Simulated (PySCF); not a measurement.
System: C8H12O.

Input file:

```
{"job": {"kind": "nmr", "xc": "PBE0", "basis": "pcSseg-1"}, "charge": 0, "multiplicity": 1}
C     -1.402916     0.579505     1.076026
C     -1.204818    -0.125235    -0.031699
O     -2.142768    -0.423666    -0.979412
C     -3.447818     0.061186    -0.786965
C      0.129417    -0.698088    -0.409296
C      1.075688    -1.061718     0.707754
C      2.017658    -0.196812     0.336299
C      3.371157     0.173964     0.812992
C      1.225088     0.330555    -0.834066
H     -0.583809     0.745508     1.750339
H     -2.348922     1.006176     1.353082
H     -4.031984    -0.300088    -1.631680
H     -3.879318    -0.319691     0.144084
H     -3.467990     1.155703    -0.771246
H     -0.028806    -1.485194    -1.148976
H      0.980328    -1.778115     1.502424
H      3.653043    -0.429115     1.672882
H      3.398258     1.227031     1.094320
H      4.103710     0.025538     0.019409
H      0.915457     1.370564    -0.749841
H      1.660424     0.158935    -1.817498
```

Command:

```sh
OMP_NUM_THREADS=1 python probes_run.py task.json out
```

Geometry: GFN2-xTB.

These are results of PBE0/pcSseg-1, SCF density, gas phase, non-relativistic in PySCF 2.14.0, not measurements.

Q: What can the converged electron density and electron localisation function tell about the bonding?

A: C–C (1.33 Å): ρ is about 2.3 e/Å³ halfway; the ELF peaks at about 0.90 between the atoms (a multiple bond).
C–O (1.37 Å): ρ is about 2.3 e/Å³ halfway, with its minimum of 1.9 e/Å³ about 0.5 Å from C; the ELF peaks at about 0.90 between the atoms: a polar covalent bond.
C–H (1.07 Å): the density is about 2 e/Å³ at the midpoint; the ELF climbs to about 1 towards the hydrogen, as it does in any bond to H (an ordinary covalent bond to hydrogen).
C–C (1.50 Å): ρ is about 1.7 e/Å³ halfway; the ELF peaks at about 0.95 between the atoms: a shared electron pair.

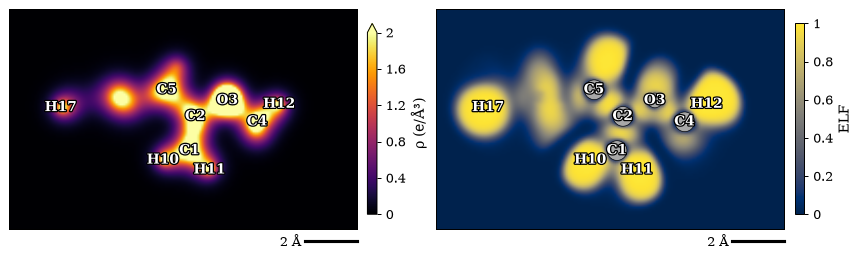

Computed electron density and electron localisation function on the plane of atoms C2, C1 and H10, in this order. Grey discs cover the atomic cores in the ELF map. 

Timing: the PBE0/pcSseg-1 NMR shielding run behind this (21 atoms in its input) needed 46 s on one thread of Arm Neoverse V1, with a peak memory of 1 GiB. The host was shared, so the time is rough.
